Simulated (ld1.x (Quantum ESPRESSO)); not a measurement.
**Pseudopotential generation for zirconium: PAW, PBE**

Aim: build the potential from the settings below, then test how well it stands in for the atom: other configurations, scattering, ghost states and the plane-wave cutoff that it needs.

Method: ld1.x (Quantum ESPRESSO) 7.5, PBE, scalar-relativistic.

## Step 1: The atom and the settings

Typed settings, in words:

* element: zirconium (Zr, Z = 40)
* type: PAW
* frozen core: [Ar] 3d10
* valence charge: 12
* reference configuration: 4s2 4p6 4d2 5s1 5p1
* partial waves: 4s (bound): rcut 1.75, rcutus 2.40 bohr; 5s (bound): rcut 1.75, rcutus 2.40 bohr; 4p (bound): rcut 1.80, rcutus 2.25 bohr; 5p (bound): rcut 1.80, rcutus 2.25 bohr; 4d (bound): rcut 2.50, rcutus 2.85 bohr; 4d channel at 0.9 Ry: rcut 2.50, rcutus 2.85 bohr
* local potential: all-electron potential smoothed inside 1.90 bohr (lloc = -1)
* core correction: Bessel-smoothed model core inside 1.75 bohr
* augmentation charge: PSQ, inside the norm-conserving radii

An earlier all-electron run gives the scale for the radii.

All-electron outer shells of the reference configuration (PBE, scalar-relativistic, ld1.x):

```csv
shell,level (eV),outermost node (bohr),outermost maximum (bohr)
3p,-318.90,0.18,0.40
3d,-175.94,–,0.35
4s,-55.74,0.55,1.08
4p,-33.70,0.56,1.17
5s,-5.16,1.46,3.11
4d,-4.65,0.58,1.59
5p,-2.04,1.69,4.05
```

## Step 2: Generation

Contents of Zr.in:

```
 &input
   title='Zr', zed=40., rel=1, dft='PBE', iswitch=3,
   config='[Kr] 4d2 5s1 5p1',
   nld=3, rlderiv=3.10, eminld=-6.0, emaxld=5.0, deld=0.02
 /
 &inputp
   pseudotype=3, lpaw=.true., tm=.true., lloc=-1, rcloc=1.90,
   nlcc=.true., new_core_ps=.true., rcore=1.75,
   which_augfun='PSQ', rmatch_augfun_nc=.true.,
   file_pseudopw='Zr.UPF', file_wfcaegen='ae.wfc', file_wfcncgen='nc.wfc', file_beta='beta', file_chi='chi', file_wfcusgen='us.wfc'
 /
6
4S  1  0   2.00   0.00  1.75  2.40  0.0
5S  2  0   1.00   0.00  1.75  2.40  0.0
4P  2  1   6.00   0.00  1.80  2.25  0.0
5P  3  1   1.00   0.00  1.80  2.25  0.0
4D  3  2   2.00   0.00  2.50  2.85  0.0
4D  3  2   0.00   0.90  2.50  2.85  0.0
 &test
   configts(1)='4s2 4p6 4d2 5s1 5p1'
 /
```

The run is started by

```sh
$ ld1.x < Zr.in > Zr.out
```

What the program wrote to Zr.out (without the banner and most projector matrices):

```text
     Program LD1 v.7.5
     --------------------------- All-electron run ----------------------------

     Zr
     scalar relativistic calculation

     atomic number is 40.00
     dft =PBE   lsd =0 sic =0 latt =0  beta=0.20 tr2=1.0E-14
     Exchange-correlation= PBE
                           (   1   4   3   4   0   0   0)
     mesh =1225 r(mesh) = 100.59681 a.u. xmin = -7.00 dx = 0.01250
     1 Ry =  13.60569312 eV, c = 137.03599908

     n l     nl                  e(Ry)          e(Ha)          e(eV)
     1 0     1S 1( 2.00)     -1310.2158      -655.1079    -17826.3941
     2 0     2S 1( 2.00)      -181.6206       -90.8103     -2471.0743
     2 1     2P 1( 6.00)      -161.9679       -80.9839     -2203.6850
     3 0     3S 1( 2.00)       -29.8411       -14.9205      -406.0088
     3 1     3P 1( 6.00)       -23.4384       -11.7192      -318.8954
     4 0     4S 1( 2.00)        -4.0971        -2.0485       -55.7437
     4 1     4P 1( 6.00)        -2.4766        -1.2383       -33.6955
     3 2     3D 1(10.00)       -12.9316        -6.4658      -175.9432
     4 2     4D 1( 2.00)        -0.3420        -0.1710        -4.6526
     5 0     5S 1( 1.00)        -0.3790        -0.1895        -5.1568
     5 1     5P 1( 1.00)        -0.1503        -0.0751        -2.0448

     final scf error:  2.2E-15 reached in  24 iterations

     Etot =   -7196.843245 Ry,   -3598.421623 Ha,  -97918.040652 eV

     Ekin =    7399.948240 Ry,    3699.974120 Ha,  100681.424878 eV
     Encl =  -17325.507320 Ry,   -8662.753660 Ha, -235725.535794 eV
     Eh   =    2956.419793 Ry,    1478.209897 Ha,   40224.140453 eV
     Exc  =    -227.703959 Ry,    -113.851979 Ha,   -3098.070189 eV

     normalization and overlap integrals

     s(1S/1S) =  1.000000  <r> =   0.0371  <r2> =    0.0019  r(max) =   0.0241
     s(2S/2S) =  1.000000  <r> =   0.1626  <r2> =    0.0312  r(max) =   0.1368
     s(2P/2P) =  1.000000  <r> =   0.1417  <r2> =    0.0245  r(max) =   0.1093
     s(3S/3S) =  1.000000  <r> =   0.4584  <r2> =    0.2410  r(max) =   0.4060
     s(3P/3P) =  1.000000  <r> =   0.4621  <r2> =    0.2489  r(max) =   0.4010
     s(4S/4S) =  1.000000  <r> =   1.2128  <r2> =    1.6681  r(max) =   1.0764
     s(4P/4P) =  1.000000  <r> =   1.3673  <r2> =    2.1459  r(max) =   1.1748
     s(3D/3D) =  1.000000  <r> =   0.4525  <r2> =    0.2477  r(max) =   0.3495
     s(4D/4D) =  1.000000  <r> =   2.2284  <r2> =    6.1710  r(max) =   1.5859
     s(5S/5S) =  1.000000  <r> =   3.6606  <r2> =   15.2785  r(max) =   3.1147
     s(5P/5P) =  1.000000  <r> =   4.9536  <r2> =   28.3854  r(max) =   4.0496

     ------------------------ End of All-electron run ------------------------

     --------------------- Generating PAW atomic setup --------------------

      Generating local potential from pseudized AE potential:
      Matching radius rcloc =   1.9000

      Local pseudo, rcloc= 1.889 Estimated cut-off energy=     6.96 Ry

      Computing core charge for nlcc:

       r > 1.75 : true rho core
      Core charge pseudized with two Bessel functions
      Integrated core pseudo-charge :   0.19
      Wfc-us  4S rcutus= 2.426  Estimated cut-off energy=     9.82 Ry
      Wfc-us  5S rcutus= 2.426  Estimated cut-off energy=    20.13 Ry
      Wfc-us  4P rcutus= 2.250  Estimated cut-off energy=    16.90 Ry
      Wfc-us  5P rcutus= 2.250  Estimated cut-off energy=    31.56 Ry
      Wfc-us  4D rcutus= 2.818  Estimated cut-off energy=    14.63 Ry
      Wfc-us  4D rcutus= 2.818  Estimated cut-off energy=    26.57 Ry

     Required augmentation: PSQ   radius:    2.850000
      Problem with multipole  5  2:  5  2 l3=  4     -0.0000161

     Q pseudized with Bessel functions
     Expected ecutrho=     118.7824 due to l1=  1   l2=  2

     Estimated PAW energy = -306.454636 Ryd

     The PAW screened D coefficients
     1.06554     3.48436     0.00000     0.00000     0.00000     0.00000
     3.48436     3.03549     0.00000     0.00000     0.00000     0.00000
     0.00000     0.00000    -0.37696     0.58398     0.00000     0.00000
     0.00000     0.00000     0.58398     0.20337     0.00000     0.00000
     0.00000     0.00000     0.00000     0.00000    -0.22593     0.11612
     0.00000     0.00000     0.00000     0.00000     0.11612    -0.47563

     The PAW descreened D coefficients (US)
     2.04241     0.00853     0.00000     0.00000     0.00000     0.00000
     0.00853    -1.74331     0.00000     0.00000     0.00000     0.00000
     0.00000     0.00000     1.47821    -0.23039     0.00000     0.00000
     0.00000     0.00000    -0.23039    -1.02902     0.00000     0.00000
     0.00000     0.00000     0.00000     0.00000     3.73752     1.00141
     0.00000     0.00000     0.00000     0.00000     1.00141    -3.56235

     ------------------- End of pseudopotential generation -------------------

     [... the all-electron block is printed once more ...]


     Computing logarithmic derivative in   3.09532
     Computing logarithmic derivative in   3.09532
     Computing the partial wave expansion
     R is outside the sphere for l=    0 j= 0.00
     R is outside the sphere for l=    0 j= 0.00
     R is outside the sphere for l=    1 j= 0.00
     R is outside the sphere for l=    1 j= 0.00
     R is outside the sphere for l=    2 j= 0.00
     R is outside the sphere for l=    2 j= 0.00

     ---------------------- Testing the pseudopotential ----------------------

     Zr
     scalar relativistic calculation

     atomic number is 40.00   valence charge is 12.00
     dft = SLA  PW   PBX  PBC   lsd =0 sic =0 latt =0  beta=0.20 tr2=1.0E-14
     mesh =1225 r(mesh) = 100.59681 xmin = -7.00 dx = 0.01250

     n l     nl             e AE (Ry)        e PS (Ry)    De AE-PS (Ry)
     1 0     4S   1( 2.00)       -4.09709       -4.09706       -0.00003
     2 1     4P   1( 6.00)       -2.47658       -2.47655       -0.00002
     3 2     4D   1( 2.00)       -0.34196       -0.34195       -0.00001
     2 0     5S   1( 1.00)       -0.37902       -0.37901       -0.00000
     3 1     5P   1( 1.00)       -0.15029       -0.15029       -0.00000

     eps = 1.3E-15  iter =  6

     Etot =   -7196.843245 Ry,   -3598.421623 Ha,  -97918.040652 eV
     Etotps =  -306.454632 Ry,    -153.227316 Ha,   -4169.527680 eV

     Ekin =     136.439311 Ry,      68.219655 Ha,    1856.351393 eV
     Encl =    -288.051962 Ry,    -144.025981 Ha,   -3919.146605 eV
     Ehrt =      72.862041 Ry,      36.431021 Ha,     991.338574 eV
     Ecxc =    -227.704022 Ry,    -113.852011 Ha,   -3098.071043 eV
     (Ecc =      -0.103920 Ry,      -0.051960 Ha,      -1.413908 eV)

     ---------------------- End of pseudopotential test ----------------------
```

Run time: 2.3 s. Hardware: 1 thread of Neoverse-V1, shared host. This counts the later configuration tests of the new file too.

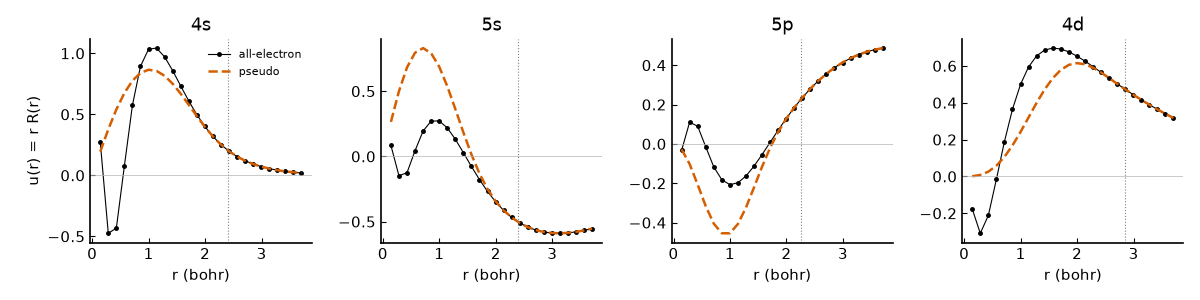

Bound waves of the atom and their pseudo partners (4s, 5s, 5p, 4d), with the matching radii dotted. The curves join 26 sampled radii, too few to resolve the innermost nodes.

## Step 3: Testing the new file in other configurations

Contents of Zr.test.in:

```
 &input
   title='Zr', zed=40., rel=1, dft='PBE', iswitch=2,
   config='[Kr] 4d2 5s1 5p1'
 /
 &test
   file_pseudo='Zr.UPF', nconf=8,
   configts(1)='4s2 4p6 4d2 5s1 5p1',
   configts(2)='4s2 4p6 4d2 5s2 5p0',
   configts(3)='4s2 4p6 4d2 5s1 5p0',
   configts(4)='4s2 4p6 4d2 5s0 5p0',
   configts(5)='4s2 4p6 4d2 5s0 5p2',
   configts(6)='4s2 4p6 4d3 5s0 5p0',
   configts(7)='4s1 4p6 4d2 5s2 5p0',
   configts(8)='4s2 4p6 4d2 5s0 5p1'
 /
```

The run is started by

```sh
$ ld1.x < Zr.test.in > Zr.test.out
```

Zr.test.out, the pseudopotential blocks, each with the warnings that came before it:

```text
     ---------------------- Testing the pseudopotential ----------------------

     Zr
     scalar relativistic calculation

     atomic number is 40.00   valence charge is 12.00
     dft =SLA  PW   PBX  PBC   lsd =0 sic =0 latt =0  beta=0.20 tr2=1.0E-14
     mesh =1225 r(mesh) = 100.59681 xmin = -7.00 dx = 0.01250

     n l     nl             e AE (Ry)        e PS (Ry)    De AE-PS (Ry)
     1 0     4S   1( 2.00)       -4.09709       -4.09706       -0.00003
     2 1     4P   1( 6.00)       -2.47658       -2.47655       -0.00002
     3 2     4D   1( 2.00)       -0.34196       -0.34195       -0.00001
     2 0     5S   1( 1.00)       -0.37902       -0.37901       -0.00000
     3 1     5P   1( 1.00)       -0.15029       -0.15029       -0.00000

     eps = 1.3E-15  iter =  6

     Etot =   -7196.843245 Ry,   -3598.421623 Ha,  -97918.040652 eV
     Etotps =  -306.454632 Ry,    -153.227316 Ha,   -4169.527680 eV

     Ekin =     136.439311 Ry,      68.219655 Ha,    1856.351393 eV
     Encl =    -288.051962 Ry,    -144.025981 Ha,   -3919.146605 eV
     Ehrt =      72.862041 Ry,      36.431021 Ha,     991.338574 eV
     Ecxc =    -227.704022 Ry,    -113.852011 Ha,   -3098.071043 eV
     (Ecc =      -0.103920 Ry,      -0.051960 Ha,      -1.413908 eV)

     ---------------------- End of pseudopotential test ----------------------

     ---------------------- Testing the pseudopotential ----------------------

     Zr
     scalar relativistic calculation

     atomic number is 40.00   valence charge is 12.00
     dft =SLA  PW   PBX  PBC   lsd =0 sic =0 latt =0  beta=0.20 tr2=1.0E-14
     mesh =1225 r(mesh) = 100.59681 xmin = -7.00 dx = 0.01250

     n l     nl             e AE (Ry)        e PS (Ry)    De AE-PS (Ry)
     1 0     4S   1( 2.00)       -4.00601       -3.99903       -0.00698  !
     2 1     4P   1( 6.00)       -2.38587       -2.37969       -0.00618  !
     3 2     4D   1( 2.00)       -0.26451       -0.26301       -0.00150
     2 0     5S   1( 2.00)       -0.32628       -0.32557       -0.00070
     3 1     5P   1( 0.00)       -0.10799       -0.10778       -0.00021

     eps = 8.7E-15  iter = 22

     Etot =   -7197.066779 Ry,   -3598.533389 Ha,  -97921.081979 eV
     Etotps =  -306.677947 Ry,    -153.338973 Ha,   -4172.566029 eV
     dEtot_ae =      -0.223533 Ry
     dEtot_ps =      -0.223315 Ry,   Delta E=      -0.000219 Ry

     Ekin =     136.997833 Ry,      68.498916 Ha,    1863.950468 eV
     Encl =    -289.793708 Ry,    -144.896854 Ha,   -3942.844254 eV
     Ehrt =      73.924935 Ry,      36.962468 Ha,    1005.799983 eV
     Ecxc =    -227.807007 Ry,    -113.903503 Ha,   -3099.472226 eV
     (Ecc =      -0.103920 Ry,      -0.051960 Ha,      -1.413908 eV)

     ---------------------- End of pseudopotential test ----------------------

     ---------------------- Testing the pseudopotential ----------------------

     Zr
     scalar relativistic calculation

     atomic number is 40.00   valence charge is 12.00
     dft =SLA  PW   PBX  PBC   lsd =0 sic =0 latt =0  beta=0.20 tr2=1.0E-14
     mesh =1225 r(mesh) = 100.59681 xmin = -7.00 dx = 0.01250

     n l     nl             e AE (Ry)        e PS (Ry)    De AE-PS (Ry)
     1 0     4S   1( 2.00)       -4.49658       -4.50156        0.00498
     2 1     4P   1( 6.00)       -2.87681       -2.88138        0.00457
     3 2     4D   1( 2.00)       -0.73368       -0.73557        0.00189
     2 0     5S   1( 1.00)       -0.73090       -0.73198        0.00109
     3 1     5P   1( 0.00)       -0.46021       -0.46079        0.00058

     eps = 6.5E-15  iter = 21

     Etot =   -7196.542213 Ry,   -3598.271106 Ha,  -97913.944892 eV
     Etotps =  -306.153380 Ry,    -153.076690 Ha,   -4165.428933 eV
     dEtot_ae =       0.301033 Ry
     dEtot_ps =       0.301252 Ry,   Delta E=      -0.000220 Ry

     Ekin =     136.094930 Ry,      68.047465 Ha,    1851.665855 eV
     Encl =    -283.047523 Ry,    -141.523762 Ha,   -3851.057738 eV
     Ehrt =      68.260869 Ry,      34.130434 Ha,     928.736432 eV
     Ecxc =    -227.461655 Ry,    -113.730828 Ha,   -3094.773482 eV
     (Ecc =      -0.103920 Ry,      -0.051960 Ha,      -1.413908 eV)

     ---------------------- End of pseudopotential test ----------------------

     BEWARE! Errors in PS-KS equations
     Warning: n=1, l=0 expected 0 nodes, found 1
     Warning: n=2, l=0 expected 1 nodes, found 2
     Warning: n=2, l=1 expected 0 nodes, found 1
     ---------------------- Testing the pseudopotential ----------------------

     Zr
     scalar relativistic calculation

     atomic number is 40.00   valence charge is 12.00
     dft =SLA  PW   PBX  PBC   lsd =0 sic =0 latt =0  beta=0.20 tr2=1.0E-14
     mesh =1225 r(mesh) = 100.59681 xmin = -7.00 dx = 0.01250

     n l     nl             e AE (Ry)        e PS (Ry)    De AE-PS (Ry)
     1 0     4S   1( 2.00)       -5.07046       -5.07311        0.00265
     2 1     4P   1( 6.00)       -3.44852       -3.51455        0.06603  !
     3 2     4D   1( 2.00)       -1.27152       -1.64469        0.37317  !
     2 0     5S   1( 0.00)       -1.17881       -1.17881        0.00000
     3 1     5P   1( 0.00)       -0.85757       -0.85757        0.00000

     eps = 1.4E-15  iter = 20

     Etot =   -7195.591120 Ry,   -3597.795560 Ha,  -97901.004620 eV
     Etotps =  -246.716482 Ry,    -123.358241 Ha,   -3356.748745 eV
     dEtot_ae =       1.252125 Ry
     dEtot_ps =      59.738150 Ry,   Delta E=     -58.486025 Ry

     Ekin =     -34.522897 Ry,     -17.261448 Ha,    -469.707938 eV
     Encl =       0.000000 Ry,       0.000000 Ha,       0.000000 eV
     Ehrt =       0.000000 Ry,       0.000000 Ha,       0.000000 eV
     Ecxc =    -212.193586 Ry,    -106.096793 Ha,   -2887.040807 eV
     (Ecc =      -0.103920 Ry,      -0.051960 Ha,      -1.413908 eV)

     ---------------------- End of pseudopotential test ----------------------

     ---------------------- Testing the pseudopotential ----------------------

     Zr
     scalar relativistic calculation

     atomic number is 40.00   valence charge is 12.00
     dft =SLA  PW   PBX  PBC   lsd =0 sic =0 latt =0  beta=0.20 tr2=1.0E-14
     mesh =1225 r(mesh) = 100.59681 xmin = -7.00 dx = 0.01250

     n l     nl             e AE (Ry)        e PS (Ry)    De AE-PS (Ry)
     1 0     4S   1( 2.00)       -4.18159       -4.18881        0.00722  !
     2 1     4P   1( 6.00)       -2.56038       -2.56673        0.00635  !
     3 2     4D   1( 2.00)       -0.41200       -0.41289        0.00089
     2 0     5S   1( 0.00)       -0.42378       -0.42448        0.00070
     3 1     5P   1( 2.00)       -0.18633       -0.18657        0.00024

     eps = 6.9E-15  iter = 14

     Etot =   -7196.610065 Ry,   -3598.305033 Ha,  -97914.868074 eV
     Etotps =  -306.221206 Ry,    -153.110603 Ha,   -4166.351756 eV
     dEtot_ae =       0.233180 Ry
     dEtot_ps =       0.233426 Ry,   Delta E=      -0.000246 Ry

     Ekin =     135.770345 Ry,      67.885172 Ha,    1847.249643 eV
     Encl =    -286.274720 Ry,    -143.137360 Ha,   -3894.965991 eV
     Ehrt =      71.898765 Ry,      35.949383 Ha,     978.232539 eV
     Ecxc =    -227.615596 Ry,    -113.807798 Ha,   -3096.867947 eV
     (Ecc =      -0.103920 Ry,      -0.051960 Ha,      -1.413908 eV)

     ---------------------- End of pseudopotential test ----------------------

     ---------------------- Testing the pseudopotential ----------------------

     Zr
     scalar relativistic calculation

     atomic number is 40.00   valence charge is 12.00
     dft =SLA  PW   PBX  PBC   lsd =0 sic =0 latt =0  beta=0.20 tr2=1.0E-14
     mesh =1225 r(mesh) = 100.59681 xmin = -7.00 dx = 0.01250

     n l     nl             e AE (Ry)        e PS (Ry)    De AE-PS (Ry)
     1 0     4S   1( 2.00)       -4.29626       -4.28091       -0.01535  !
     2 1     4P   1( 6.00)       -2.68846       -2.67558       -0.01289  !
     3 2     4D   1( 3.00)       -0.59945       -0.59773       -0.00173
     2 0     5S   1( 0.00)       -0.65674       -0.65517       -0.00157
     3 1     5P   1( 0.00)       -0.40744       -0.40640       -0.00104

     eps = 2.0E-15  iter = 21

     Etot =   -7196.514013 Ry,   -3598.257007 Ha,  -97913.561222 eV
     Etotps =  -306.125507 Ry,    -153.062754 Ha,   -4165.049709 eV
     dEtot_ae =       0.329232 Ry
     dEtot_ps =       0.329125 Ry,   Delta E=       0.000107 Ry

     Ekin =     137.505937 Ry,      68.752969 Ha,    1870.863584 eV
     Encl =    -286.236978 Ry,    -143.118489 Ha,   -3894.452487 eV
     Ehrt =      70.417275 Ry,      35.208638 Ha,     958.075840 eV
     Ecxc =    -227.811742 Ry,    -113.905871 Ha,   -3099.536645 eV
     (Ecc =      -0.103920 Ry,      -0.051960 Ha,      -1.413908 eV)

     ---------------------- End of pseudopotential test ----------------------
```

3 tests gave no usable energy difference (4s2 4p6 4d2 5s0 5p0; 4s1 4p6 4d2 5s2 5p0; 4s2 4p6 4d2 5s0 5p1); the test run stopped with "negative rho".

Excitation and ionisation energies from 4s2 4p6 4d2 5s1 5p1, with the error of the potential.

| valence configuration | charge | ΔE all-electron (eV) | error AE − PS (meV) |
| --- | --- | --- | --- |
| 4s2 4p6 4d2 5s2 5p0 | 0 | -3.041 | -3.0 |
| 4s2 4p6 4d2 5s1 5p0 | +1 | 4.096 | -3.0 |
| 4s2 4p6 4d2 5s0 5p2 | 0 | 3.173 | -3.3 |
| 4s2 4p6 4d3 5s0 5p0 | +1 | 4.479 | +1.5 |

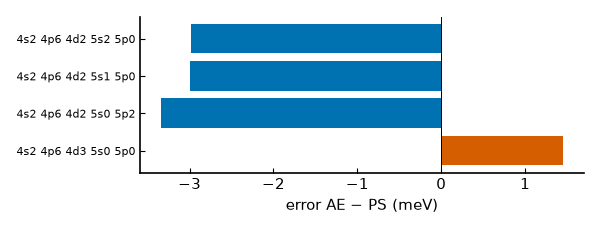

Error of the potential in each test configuration.

## Step 4: Does it scatter like the atom?

Taken from the files of the generation run. The phase is arctan(r·u′/u) with u = r·R, unwrapped, with energies in Ry. A pole is an energy at which the radial function vanishes at the test radius. The pseudo phase is shifted by a multiple of π to meet the all-electron one at the reference energy. Levels narrower than the energy grid can be missing from the poles. Left out: p, d, where the overlap operator is not positive , so their phases aren't trusted. The last column is the largest difference on the grid between −1 and +1 Ry.

```tsv
channel	radius (bohr)	reference (Ry)	poles AE	poles PS	window around the reference with phases within 0.05 rad (Ry)	largest difference near zero (rad)
s	3.10	-0.38	-4.08, 1.43	-4.08, 1.45	below 3.5	0.001
```

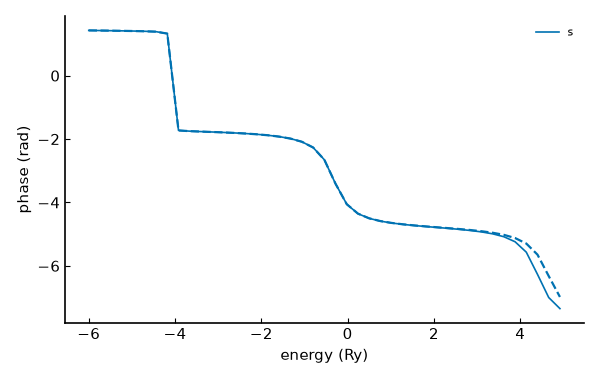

All-electron (solid) and pseudo (dashed) phases against energy.

## Step 5: Cutoff and ghost test in a Bessel basis

This step uses the generator's waves and projectors in a separate script. Basis: spherical Bessel functions vanishing at 20 bohr, q² up to the cutoff; potential fixed at the reference.

No cutoffs are read. The overlap operator is not positive in p, d (lowest eigenvalue -33.091), so the test is not defined there. The ghost test is not conclusive.

## Step 6: What came out

```
                                                quantity                                                 value
                                                 cutoffs                                        not determined
                                            bound ghosts                                        not determined
                            largest test error (AE − PS)  -3.3 meV, for 4s2 4p6 4d2 5s0 5p2 (3 tests unsolved)
largest phase difference near zero energy, channels read                                             0.001 rad
         lowest eigenvalue of the overlap (Bessel basis)                                           -33.091 (d)
               density cutoff estimated by the generator                                                119 Ry
```

What this shows: The overlap operator is not positive definite in p, d, so a plane-wave run would break down once the basis is large enough. The worst unpolarised test, 4s2 4p6 4d2 5s0 5p2, is off by 3.3 meV on 3.2 eV; by total energies transferability rates as very good where solved. The test run broke off, so later configurations gave nothing; the verdict rests on few tests. No cutoffs are read. Ghosts could not be judged. Near zero energy the phases of the channels with partial waves that could be evaluated agree within 0.001 rad.
